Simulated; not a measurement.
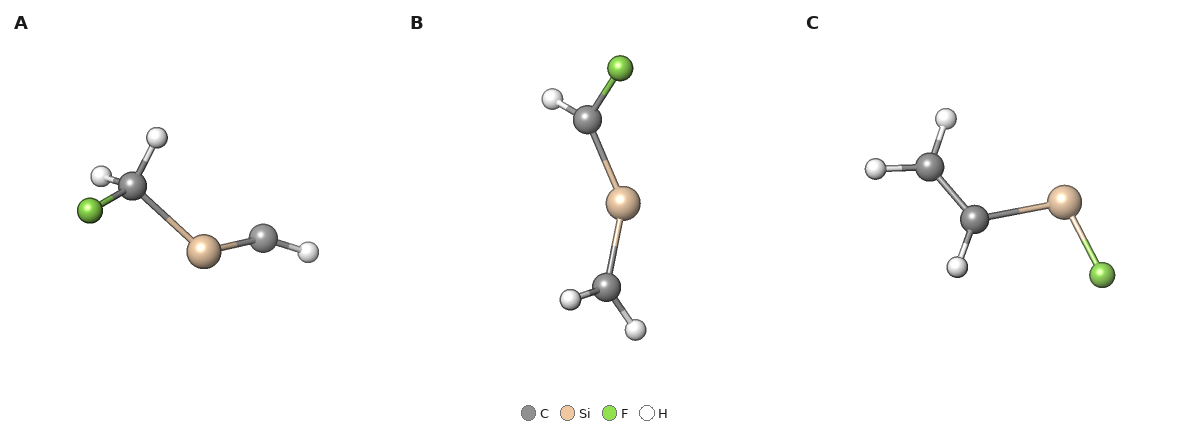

3 stationary structures of one formula. Geometries: PBE0-D4/def2-TZVP. Electronic energies: RHF-CCSD(T) (frozen core)/def2-TZVPP, without zero-point energy. No frequency run is at hand to confirm each as a minimum. Each is one conformer, not always the lowest.

Rank them by energy, lowest first.

C is lowest (Cs); B lies 3.881 eV above it (C1), A lies 4.045 eV above it (Cs).

Time and hardware: 3 timed runs behind this (CCSD(T)/def2-TZVPP; inputs of 7 atoms) took 30 to 39 s of wall time each, on 2 threads of Arm Neoverse V2. The hosts were shared, so the times are rough. The program was a development build.
